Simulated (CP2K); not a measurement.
# C6ClF5 (chloropentafluorobenzene): GFN1-xTB

What is the vertical electron affinity of C6ClF5 (chloropentafluorobenzene) at GFN1-xTB? The job is set up through an ASE script.

The calculation is run with CP2K 2026.2.

4 further runs of the same task are left out: 1 that didn't finish, 3 set aside as unsound or not needed.

## Step 1: The system as given

C6ClF5: 12 atoms, total charge 0, spin state singlet. As SMILES, `Fc1c(F)c(F)c(Cl)c(F)c1F`. The shape is that of a GFN2-xTB optimisation.

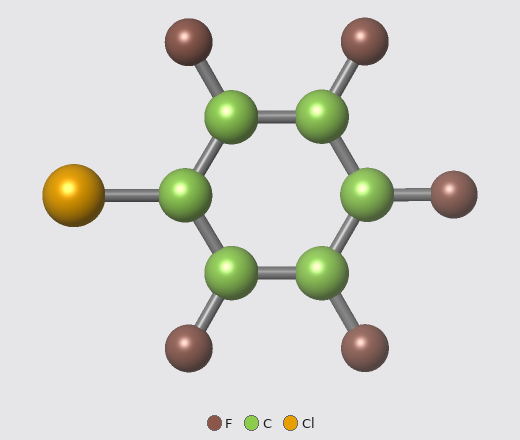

The structure, seen from a chosen angle (fluorine brown, carbon green, chlorine amber).

## Step 2: Energy and forces at GFN1-xTB

File cp2k_ase.py:

```python
import numpy as np
from ase import Atoms
from ase.calculators.cp2k import CP2K

atoms = Atoms(['F', 'C', 'C', 'F', 'C', 'F', 'C', 'Cl', 'C', 'F', 'C', 'F'],
              positions=[(-0.385920, -1.941870, -1.922030),
                         (-0.199820, -1.005380, -0.995090),
                         (-0.936680, 0.175850, -1.036170),
                         (-1.829710, 0.370060, -2.004130),
                         (-0.738600, 1.152340, -0.064280),
                         (-1.448920, 2.276450, -0.113490),
                         (0.192380, 0.967740, 0.957670),
                         (0.431930, 2.173380, 2.151440),
                         (0.924230, -0.219400, 0.987410),
                         (1.818310, -0.418150, 1.953140),
                         (0.732900, -1.202050, 0.020500),
                         (1.439920, -2.328990, 0.065030)])
atoms.set_cell([13.6, 14.6, 14.2])
atoms.center()
inp = """
&FORCE_EVAL
    METHOD QUICKSTEP
    &DFT
        CHARGE 0
        MULTIPLICITY 1
        &QS
            METHOD XTB
            EPS_DEFAULT 1.0E-10
            &XTB
                GFN_TYPE TBLITE
                &TBLITE
                    METHOD GFN1
                &END TBLITE
                CHECK_ATOMIC_CHARGES F
            &END XTB
        &END QS
        # cluster boundary conditions
        &POISSON
            PERIODIC NONE
            POISSON_SOLVER ANALYTIC
        &END POISSON
        &SCF
            SCF_GUESS ATOMIC
            EPS_SCF 1.0E-06
            MAX_SCF 150
            ADDED_MOS 2
            &DIAGONALIZATION
                ALGORITHM STANDARD
            &END DIAGONALIZATION
            &MIXING
                METHOD DIRECT_P_MIXING
                ALPHA 0.4
            &END MIXING
            &SMEAR ON
                METHOD FERMI_DIRAC
                ELECTRONIC_TEMPERATURE [K] 300
            &END SMEAR
        &END SCF
        # extra output
        &PRINT
            &MOMENTS
                PERIODIC F
                REFERENCE COM
                MAX_MOMENT 1
            &END MOMENTS
            &MO ON
                ENERGIES T
                OCCUPATION_NUMBERS T
                NDIGITS 6
                &EACH
                    QS_SCF 0
                &END EACH
                ADD_LAST NUMERIC
            &END MO
            &HIRSHFELD OFF
            &END HIRSHFELD
        &END PRINT
    &END DFT
    &SUBSYS
    &END SUBSYS
&END FORCE_EVAL
"""
cp2k = CP2K(command="cp2k.psmp -s", label="molecule", inp=inp, basis_set=None, basis_set_file=None, potential_file=None, pseudo_potential=None, xc=None, cutoff=None, max_scf=None, charge=None, uks=False,
            force_eval_method=None, print_level="LOW", poisson_solver=None, stress_tensor=False)
atoms.calc = cp2k
e = atoms.get_potential_energy()
f = atoms.get_forces()
print(f"energy = {e:.6f} eV")
print("forces (eV/angstrom):")
for s, v in zip(atoms.get_chemical_symbols(), f):
    print(f"{s:2s} {v[0]:10.5f} {v[1]:10.5f} {v[2]:10.5f}")
```

Started as:

```sh
$ OMP_NUM_THREADS=1 python cp2k_ase.py
```

Output:

```text
energy = -1159.244428 eV
forces (eV/angstrom):
F     0.03621    0.18387    0.18213
C    -0.01899   -0.08922   -0.09121
C    -0.10493    0.03479   -0.10337
F     0.16227   -0.04029    0.17227
C    -0.00153   -0.06171   -0.04768
F     0.12225   -0.15890    0.03313
C     0.03007    0.12653    0.13161
Cl   -0.01789   -0.09128   -0.09054
C    -0.01471   -0.04385   -0.04806
F    -0.15017    0.05973   -0.14287
C     0.08374   -0.11913    0.01461
F    -0.12633    0.19947   -0.01003
```

molecule.out (excerpt; [...] marks lines left out):

```text
CP2K| version string:                                       CP2K version 2026.2
[...]
 GLOBAL| Method name                                                        CP2K
[...]
 GLOBAL| Run type                                                   ENERGY_FORCE
[...]
 *** WARNING in qs_kind_types.F:2330 :: Information provided in the input ***
 *** file regarding BASIS for KIND <F> will be ignored!                   ***
 *** WARNING in qs_kind_types.F:2330 :: Information provided in the input ***
 *** file regarding BASIS for KIND <C> will be ignored!                   ***
 *** WARNING in qs_kind_types.F:2330 :: Information provided in the input ***
 *** file regarding BASIS for KIND <Cl> will be ignored!                  ***
[...]
  *** SCF run converged in    13 steps ***
[...]
 ENERGY| Total FORCE_EVAL ( QS ) energy [hartree]            -42.601450691539895
[...]
```

It took 1.2 s on 1 thread of Arm Neoverse N1, shared host; peak memory 0.14 GiB.

## Step 3: The doublet anion, same level

File run.py:

```python
import numpy as np
from ase import Atoms
from ase.calculators.cp2k import CP2K

atoms = Atoms(['F', 'C', 'C', 'F', 'C', 'F', 'C', 'Cl', 'C', 'F', 'C', 'F'],
              positions=[(-0.385920, -1.941870, -1.922030),
                         (-0.199820, -1.005380, -0.995090),
                         (-0.936680, 0.175850, -1.036170),
                         (-1.829710, 0.370060, -2.004130),
                         (-0.738600, 1.152340, -0.064280),
                         (-1.448920, 2.276450, -0.113490),
                         (0.192380, 0.967740, 0.957670),
                         (0.431930, 2.173380, 2.151440),
                         (0.924230, -0.219400, 0.987410),
                         (1.818310, -0.418150, 1.953140),
                         (0.732900, -1.202050, 0.020500),
                         (1.439920, -2.328990, 0.065030)])
atoms.set_cell([13.6, 14.6, 14.2])
atoms.center()
template = """
&FORCE_EVAL
 METHOD Quickstep
 &DFT
  CHARGE -1
  MULTIPLICITY 2
  UKS T
  &QS
   METHOD XTB
   EPS_DEFAULT 1.0E-10
   &XTB
    GFN_TYPE TBLITE
    &TBLITE
     METHOD GFN1
    &END TBLITE
    CHECK_ATOMIC_CHARGES F
   &END XTB
  &END QS
  ! cluster boundary conditions
  &POISSON
   PERIODIC NONE
   POISSON_SOLVER ANALYTIC
  &END POISSON
  ! self-consistent field
  &SCF
   SCF_GUESS ATOMIC
   EPS_SCF 1.0E-06
   MAX_SCF 150
   ADDED_MOS 8
   &DIAGONALIZATION
    ALGORITHM STANDARD
   &END DIAGONALIZATION
   &MIXING
    METHOD DIRECT_P_MIXING
    ALPHA 0.4
   &END MIXING
  &END SCF
  ! extra output
  &PRINT
   &MOMENTS
    PERIODIC F
    REFERENCE COM
    MAX_MOMENT 1
   &END MOMENTS
   &MO ON
    ENERGIES T
    OCCUPATION_NUMBERS T
    NDIGITS 6
    &EACH
     QS_SCF 0
    &END EACH
    ADD_LAST NUMERIC
   &END MO
   &HIRSHFELD OFF
   &END HIRSHFELD
  &END PRINT
 &END DFT
 ! structure
 &SUBSYS
 &END SUBSYS
&END FORCE_EVAL
"""
calculator = CP2K(command="cp2k.psmp -s", label="job", inp=template, basis_set=None, basis_set_file=None, potential_file=None, pseudo_potential=None, xc=None, cutoff=None, max_scf=None, charge=None, uks=False,
            force_eval_method=None, print_level="LOW", poisson_solver=None, stress_tensor=False)
atoms.calc = calculator
print("E / eV:", round(atoms.get_potential_energy(), 6))
forces = atoms.get_forces()
print(np.array2string(forces, precision=5, suppress_small=True))
print("largest force / (eV/A): %.4f" % np.linalg.norm(forces, axis=1).max())
```

Started as:

```sh
$ OMP_NUM_THREADS=1 python run.py
```

Output:

```text
E / eV: -1165.029163
[[-0.21914 -1.10193 -1.09115]
 [-0.01902 -0.12902 -0.11933]
 [ 0.00266  1.76477  1.31428]
 [-0.60561  0.11443 -0.66893]
 [-0.76506 -1.25712 -1.88604]
 [-0.4888   0.8075  -0.00967]
 [ 0.17167  0.86964  0.85835]
 [ 0.10669  0.53649  0.53128]
 [ 0.13066 -1.99156 -1.31386]
 [ 0.61985 -0.11214  0.68869]
 [ 0.58991  1.27488  1.67978]
 [ 0.4762  -0.77594  0.0166 ]]
largest force / (eV/A): 2.3922
```

job.out (excerpt; [...] marks lines left out):

```text
CP2K| version string:                                       CP2K version 2026.2
[...]
 GLOBAL| Method name                                                        CP2K
[...]
 GLOBAL| Run type                                                   ENERGY_FORCE
[...]
 *** WARNING in qs_kind_types.F:2330 :: Information provided in the input ***
 *** file regarding BASIS for KIND <F> will be ignored!                   ***
 *** WARNING in qs_kind_types.F:2330 :: Information provided in the input ***
 *** file regarding BASIS for KIND <C> will be ignored!                   ***
 *** WARNING in qs_kind_types.F:2330 :: Information provided in the input ***
 *** file regarding BASIS for KIND <Cl> will be ignored!                  ***
[...]
  *** SCF run converged in    16 steps ***
[...]
 ENERGY| Total FORCE_EVAL ( QS ) energy [hartree]            -42.814035826766982
[...]
```

Run time: 1.3 s. Hardware: 1 thread of Arm Neoverse N1, shared host; peak memory 0.14 GiB.

## Step 4: Summary of results

Level: GFN1-xTB.

| quantity | value |
| --- | --- |
| singlet C6ClF5: total energy | -42.60145 Eh |
| singlet C6ClF5: dipole moment (from atomic charges alone) | 1.45 D |
| singlet C6ClF5: HOMO energy | -12.66 eV |
| singlet C6ClF5: LUMO energy | -8.69 eV |
| singlet C6ClF5: HOMO–LUMO gap | 3.97 eV |
| doublet anion: total energy | -42.81404 Eh |
| doublet anion: HOMO energy (highest over α and β) | -2.87 eV |
| doublet anion: LUMO energy (lowest over α and β) | -2.74 eV |
| vertical electron affinity (to the doublet anion) | 5.785 eV |

**Reading.** At fixed nuclei the extra electron is bound by 5.78 eV (558 kJ/mol). A minimal valence basis can't be trusted even for the sign of an electron affinity. xTB total energies overstate such differences by several eV unless an empirical shift is taken off; none is applied here. The dipole (singlet C6ClF5) comes from point charges on the atoms alone, without atomic dipoles, so it is partial.
